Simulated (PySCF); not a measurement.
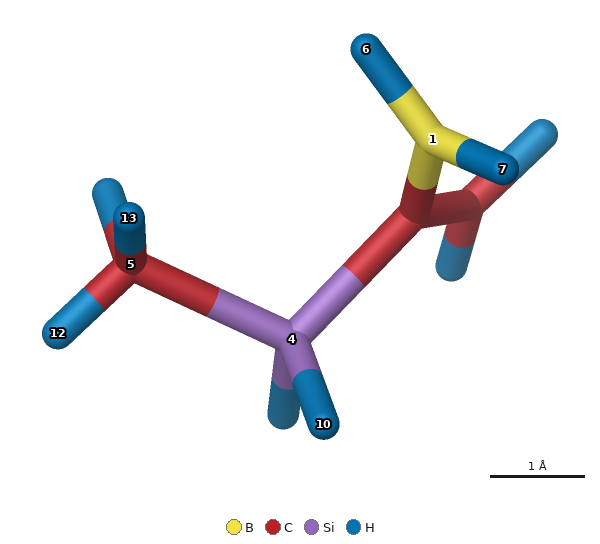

Fig. 1: The starting structure (stick view, seen at a tilt; atoms are numbered from 1 in the order of the input). Bond lengths as drawn: B–C 1.51 Å, B–H 1.17 to 1.21 Å, C–C 1.32 Å, C–H 1.07 to 1.11 Å, C–Si 1.88 to 1.93 Å and H–Si 1.46 to 1.49 Å.

**Geometry relaxation, with input and output: C3H9BSi**

The run: geometry relaxation of C3H9BSi, SMILES BC(=C)[SiH2]C. Method and program: PBE0-D3(BJ)/def2-SVP geometry optimisation, gas phase (PySCF 2.14.0).

## Output
```
step   0  E = -433.52849510  max force = 0.026348
step   1  E = -433.53352585  max force = 0.007905
step   2  E = -433.53384958  max force = 0.001732
step   3  E = -433.53389368  max force = 0.000898
step   4  E = -433.53391697  max force = 0.000821
step   5  E = -433.53392825  max force = 0.000475
step   6  E = -433.53394254  max force = 0.000487
step   7  E = -433.53396396  max force = 0.000865
step   8  E = -433.53398956  max force = 0.000887
step   9  E = -433.53403704  max force = 0.000637
step  10  E = -433.53415673  max force = 0.001074
step  11  E = -433.53424423  max force = 0.000787
step  12  E = -433.53457695  max force = 0.003912
step  13  E = -433.53483348  max force = 0.005834
step  14  E = -433.53705330  max force = 0.011420
step  15  E = -433.53381717  max force = 0.015401
step  16  E = -433.53737346  max force = 0.010382
step  17  E = -433.53859420  max force = 0.007161
step  18  E = -433.53912679  max force = 0.005221
step  19  E = -433.53943673  max force = 0.002464
step  20  E = -433.53954566  max force = 0.000659
step  21  E = -433.53962248  max force = 0.000919
step  22  E = -433.53967606  max force = 0.000705
step  23  E = -433.53970851  max force = 0.000550
step  24  E = -433.53973311  max force = 0.000538
step  25  E = -433.53974170  max force = 0.000377
optimisation converged
```

## Trajectory as extended XYZ (Å, eV, eV/Å), 8 of the 26 frames kept, from step=0 to step=25
```
14
Properties=species:S:1:pos:R:3:forces:R:3 step=0 energy=-11796.91123
B     0.8732    1.5144    0.7299   -0.4352   0.4824  -0.8116
C     1.0339    0.2009    0.0029   -0.6858  -0.1017   0.6220
C     1.9929   -0.2258   -0.7991    1.1917   0.3790  -0.3627
Si   -0.3926   -0.9646    0.3641   -1.3549   0.6685  -0.1934
C    -2.0407   -0.2210   -0.3099    0.8938   0.3657   1.3188
H     0.2347    2.4072    0.2216   -0.0460   0.0689  -0.0087
H     1.2637    1.6746    1.8178    0.3892   0.0966   1.0672
H     2.0344   -1.2029   -1.2388   -0.1545  -0.8268  -0.3541
H     2.8591    0.4041   -1.0196    0.1063   0.0930  -0.1378
H    -0.5589   -1.1985    1.8253    0.0633   0.0019   0.1533
H    -0.1511   -2.2450   -0.2962    0.2561  -0.5604  -0.2929
H    -2.8527   -0.9221   -0.2292   -0.6131  -0.6960   0.0605
H    -2.3496    0.6795    0.2564    0.1829  -0.1590   0.0071
H    -1.9534    0.0841   -1.3330    0.2061   0.1879  -1.0676
14
Properties=species:S:1:pos:R:3:forces:R:3 step=4 energy=-11797.05877
B     0.9329    1.5321    0.6860   -0.0106  -0.0021  -0.0095
C     1.0266    0.1829   -0.0370   -0.0038   0.0142   0.0248
C     1.9807   -0.2736   -0.8662   -0.0117  -0.0096  -0.0120
Si   -0.4442   -0.9652    0.3139    0.0024  -0.0130  -0.0289
C    -2.0759   -0.1621   -0.1595    0.0060   0.0254   0.0422
H     0.3205    2.4557    0.1945    0.0040   0.0025   0.0039
H     1.3721    1.6691    1.8065    0.0075   0.0008   0.0058
H     1.9275   -1.2690   -1.3222    0.0119  -0.0007  -0.0131
H     2.8618    0.3235   -1.1317   -0.0046  -0.0052   0.0068
H    -0.4737   -1.3226    1.7679   -0.0082   0.0035   0.0030
H    -0.2113   -2.2112   -0.4812    0.0105   0.0007   0.0052
H    -2.9090   -0.8726   -0.0482   -0.0056  -0.0096   0.0051
H    -2.2860    0.7083    0.4820   -0.0029  -0.0027  -0.0110
H    -2.0523    0.1833   -1.2037    0.0050  -0.0042  -0.0225
14
Properties=species:S:1:pos:R:3:forces:R:3 step=7 energy=-11797.06005
B     0.9724    1.5254    0.7230    0.0050  -0.0006   0.0210
C     1.0212    0.1885   -0.0268    0.0074  -0.0297  -0.0144
C     1.9490   -0.2624   -0.8892   -0.0012   0.0145   0.0058
Si   -0.4514   -0.9542    0.3296    0.0006   0.0242   0.0156
C    -2.0811   -0.1725   -0.1840   -0.0076  -0.0339  -0.0445
H     0.3579    2.4676    0.2717   -0.0064   0.0025   0.0031
H     1.4598    1.6355    1.8273   -0.0025   0.0036  -0.0127
H     1.8762   -1.2467   -1.3665   -0.0038   0.0011   0.0045
H     2.8304    0.3304   -1.1619    0.0037   0.0022  -0.0054
H    -0.5033   -1.2765    1.7916    0.0030  -0.0028  -0.0017
H    -0.1990   -2.2156   -0.4338   -0.0065  -0.0054   0.0026
H    -2.9105   -0.8826   -0.0384    0.0041   0.0153  -0.0038
H    -2.3003    0.7304    0.4059    0.0155   0.0089   0.0080
H    -2.0518    0.1115   -1.2477   -0.0115   0.0000   0.0217
14
Properties=species:S:1:pos:R:3:forces:R:3 step=11 energy=-11797.06767
B     1.0948    1.4533    0.8739    0.0073  -0.0177  -0.0019
C     1.0136    0.1834    0.0152    0.0129   0.0179  -0.0378
C     1.8255   -0.2063   -0.9834    0.0258  -0.0127   0.0269
Si   -0.4760   -0.9217    0.4041   -0.0405   0.0115  -0.0001
C    -2.0584   -0.1993   -0.3051   -0.0006  -0.0016  -0.0056
H     0.3480    2.3869    0.6706   -0.0266  -0.0225   0.0153
H     1.8382    1.5159    1.8280    0.0218   0.0124  -0.0119
H     1.6691   -1.1415   -1.5346   -0.0013  -0.0013   0.0069
H     2.6849    0.3927   -1.3086   -0.0045   0.0072  -0.0032
H    -0.6255   -1.0738    1.8870    0.0031   0.0014   0.0006
H    -0.1883   -2.2658   -0.1870    0.0015   0.0003   0.0037
H    -2.9288   -0.8126   -0.0252   -0.0010   0.0004  -0.0027
H    -2.2231    0.8225    0.0696   -0.0067  -0.0035   0.0073
H    -2.0044   -0.1551   -1.4035    0.0088   0.0082   0.0025
14
Properties=species:S:1:pos:R:3:forces:R:3 step=14 energy=-11797.14411
B     1.1091    1.3922    0.8487   -0.1528   0.2657  -0.0839
C     0.9932    0.0666    0.0616   -0.5244   0.0739   0.4402
C     1.9030   -0.2425   -0.8828   -0.0015   0.1309  -0.2290
Si   -0.5719   -0.9582    0.4160    0.5872  -0.2426  -0.1203
C    -2.0712   -0.1396   -0.3510    0.0343   0.1231   0.1551
H     0.1506    1.8853    1.4128    0.0076  -0.1361  -0.0050
H     2.1447    2.0055    0.9286    0.1901  -0.0138  -0.0657
H     1.8761   -1.1693   -1.4674   -0.0870  -0.0571  -0.0698
H     2.6849    0.4752   -1.1742    0.1177  -0.1589   0.2076
H    -0.7613   -1.1146    1.8958    0.0049   0.0505  -0.0600
H    -0.3564   -2.3241   -0.1650   -0.0844  -0.0328  -0.0064
H    -2.9646   -0.7694   -0.2519   -0.0805  -0.0555   0.0556
H    -2.2656    0.8232    0.1463   -0.0417   0.0111  -0.0431
H    -1.9011    0.0485   -1.4165    0.0304   0.0416  -0.1754
14
Properties=species:S:1:pos:R:3:forces:R:3 step=18 energy=-11797.20053
B     1.0834    1.4235    0.8245    0.2244   0.1560  -0.0077
C     0.9723    0.0838    0.0632   -0.2685  -0.0247   0.0541
C     1.9083   -0.2471   -0.8534   -0.0688  -0.0831   0.0981
Si   -0.5547   -0.9738    0.3802    0.0581  -0.0240  -0.0678
C    -2.0749   -0.1293   -0.3383   -0.0009  -0.0205  -0.0137
H     0.2247    1.7989    1.5936   -0.0177  -0.0275  -0.0249
H     2.0528    2.1336    0.6556   -0.0049  -0.0013  -0.0009
H     1.8458   -1.1784   -1.4332    0.0864   0.0325  -0.0443
H     2.7751    0.3968   -1.0519   -0.0073   0.0113  -0.0089
H    -0.7274   -1.1463    1.8561   -0.0027  -0.0205   0.0166
H    -0.3712   -2.3294   -0.2331   -0.0093  -0.0042  -0.0293
H    -2.9656   -0.7718   -0.2529    0.0177   0.0169   0.0063
H    -2.2814    0.8122    0.1937    0.0097   0.0116  -0.0047
H    -1.9175    0.1061   -1.4031   -0.0163  -0.0224   0.0272
14
Properties=species:S:1:pos:R:3:forces:R:3 step=21 energy=-11797.21402
B     1.1123    1.4602    0.7968    0.0232  -0.0444  -0.0073
C     0.9495    0.1004    0.0716    0.0134   0.0101  -0.0287
C     1.9111   -0.2638   -0.8074    0.0107  -0.0065   0.0472
Si   -0.5672   -0.9748    0.3541   -0.0320   0.0190   0.0215
C    -2.1060   -0.1350   -0.3245   -0.0065   0.0029   0.0137
H     0.2513    1.9033    1.5256   -0.0001   0.0025  -0.0071
H     2.1269    2.1027    0.6314   -0.0048   0.0189  -0.0007
H     1.8695   -1.1956   -1.3885    0.0039   0.0016   0.0081
H     2.7940    0.3665   -0.9787   -0.0121   0.0118  -0.0155
H    -0.7335   -1.2056    1.8247   -0.0011  -0.0178  -0.0054
H    -0.3660   -2.3033   -0.3105    0.0086   0.0022  -0.0158
H    -2.9891   -0.7836   -0.2189   -0.0073   0.0022   0.0057
H    -2.3052    0.8032    0.2164    0.0096   0.0046  -0.0057
H    -1.9782    0.1044   -1.3911   -0.0057  -0.0072  -0.0100
14
Properties=species:S:1:pos:R:3:forces:R:3 step=25 energy=-11797.21727
B     1.0936    1.4655    0.7306   -0.0120   0.0194   0.0124
C     0.9500    0.0847    0.0445    0.0032  -0.0090   0.0009
C     1.9630   -0.3248   -0.7525    0.0010   0.0033  -0.0060
Si   -0.5801   -0.9807    0.3015   -0.0006   0.0008  -0.0081
C    -2.1264   -0.0770   -0.2690    0.0035   0.0017  -0.0008
H     0.2341    1.9104    1.4604   -0.0017  -0.0047  -0.0021
H     2.0900    2.1290    0.5385    0.0038  -0.0073  -0.0047
H     1.9588   -1.2892   -1.2786   -0.0020  -0.0017  -0.0066
H     2.8505    0.3024   -0.9106    0.0024  -0.0061   0.0049
H    -0.7117   -1.3178    1.7552    0.0051   0.0022   0.0018
H    -0.4125   -2.2611   -0.4612   -0.0034  -0.0009   0.0035
H    -3.0241   -0.6950   -0.1136   -0.0001   0.0028   0.0057
H    -2.2543    0.8601    0.2949   -0.0021   0.0004  -0.0011
H    -2.0614    0.1724   -1.3392    0.0031  -0.0007   0.0002
```

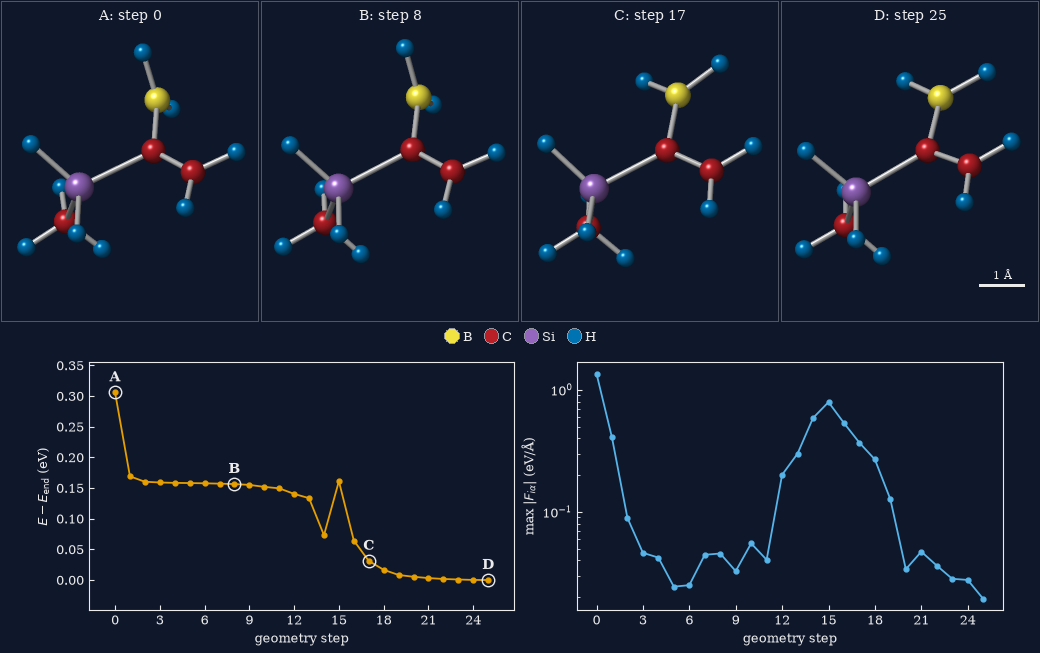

Fig. 2: Frames of the relaxation (ball-and-stick view, seen at a tilt) above the curves, on which the letters mark them (steps are counted from 0).

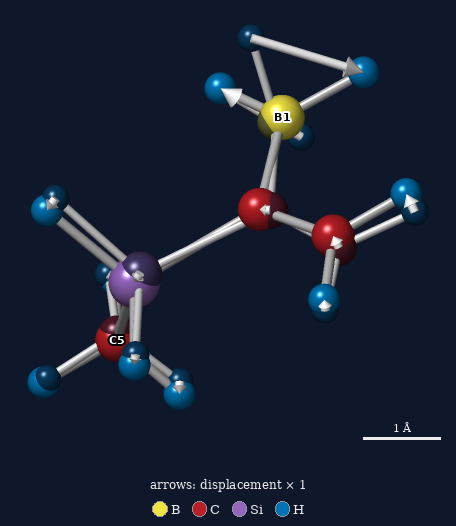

Fig. 3: Start (faint) and end (solid) with the displacements as white arrows, at true length (ball-and-stick view, seen at a tilt). The two geometries are laid on each other by the best rigid fit. Over 25 geometry steps the energy falls by 0.306 eV. Largest force component: 1.4 eV/Å at the start, 0.019 eV/Å at the end. The atom that moves furthest after the best rigid fit is H7 (1.54 Å). By element the largest moves are H 1.54 Å, C 0.17 Å, Si 0.15 Å, B 0.09 Å. Among the contacts that change: Si4–C5 1.930 → 1.880 Å, B1–H7 1.167 → 1.212 Å, Si4–H11 1.461 → 1.500 Å, B1–C2 1.510 → 1.548 Å. Among the angles that change: B1–C2–C3 130.6° → 117.5°, B1–C2–Si4 111.5° → 121.3°, C3–C2–Si4 117.9° → 121.2°. (Atoms are counted from 1 in the order of the input.)

The run was set up as follows.

## The input
```
{"job": {"xc": "PBE0", "basis": "def2-SVP", "d3": "d3bj", "grid": 1, "shake": 0.01, "kind": "geom"}, "charge": 0, "multiplicity": 1}
B      0.873180     1.514410     0.729890
C      1.033950     0.200940     0.002890
C      1.992920    -0.225790    -0.799080
Si    -0.392610    -0.964590     0.364140
C     -2.040740    -0.221010    -0.309860
H      0.234730     2.407220     0.221630
H      1.263710     1.674590     1.817850
H      2.034370    -1.202890    -1.238840
H      2.859130     0.404100    -1.019580
H     -0.558910    -1.198500     1.825260
H     -0.151140    -2.245050    -0.296150
H     -2.852710    -0.922130    -0.229200
H     -2.349630     0.679500     0.256350
H     -1.953410     0.084100    -1.333030
```

The first line tells a small driver script what to run in PySCF; the rest is the geometry in Å.

Run as:
```bash
OMP_NUM_THREADS=1 python <driver script> task.json out
```

## Key numbers

```tsv
quantity	value
outcome	converged
total energy	−433.539742 hartree
dipole moment	1.08 D
point group	C1
hardware	1 CPU thread, shared host
wall time	2.3 min
peak memory	0.53 GiB
```

Hardware: one thread of Arm Neoverse V1. The machine was shared with other jobs.
